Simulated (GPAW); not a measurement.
# NaVF₃: crystal density minus free atoms

NaVF₃ (space group Pm3̄m, No. 221); a = 4.099 Å. The map shows the electron density less that of free, spherical, neutral atoms set at the same places, in a plane through a V atom and its nearest F neighbour. It comes from a density by PBE in GPAW (a 550 eV cutoff and 5 × 5 × 5 k-points). The cell and the atoms were relaxed with PBE first. The run is spin-polarised and started ferromagnetic. Red marks more electrons than in the free atoms, blue fewer; grey discs hide the 0.65 Å about each nucleus in or near the plane. Values under −0.5 e/Å³, found near nuclei, share the last colour.

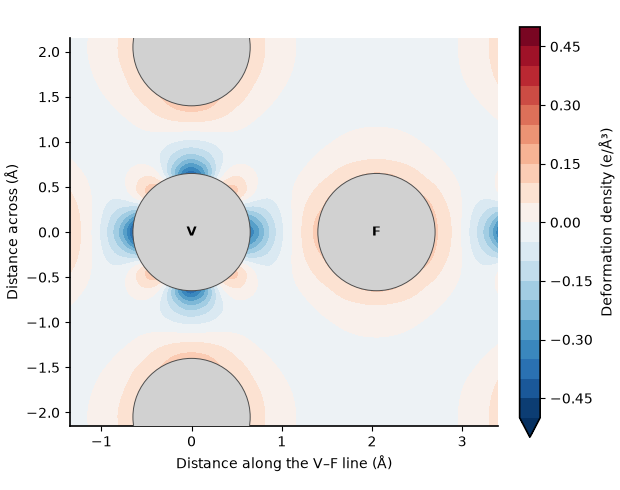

V and F are 2.05 Å apart. Halfway between them the deformation density is −0.047 e/Å³. Counted over the region closer to an atom than to any other, the charges are F −0.12 e, V −0.01 e and Na +0.37 e (positive where electrons were lost). The run says nothing on whether this crystal structure is the stable one.

Unless a measurement is named, the values are calculated.

Measured cost: 13 s on 4 MPI ranks of Arm Neoverse V1, shared host (GPAW, SCF and density, PBE, spin-polarised, NaVF3, 5 atoms, k-mesh 5×5×5, cutoff 550 eV).
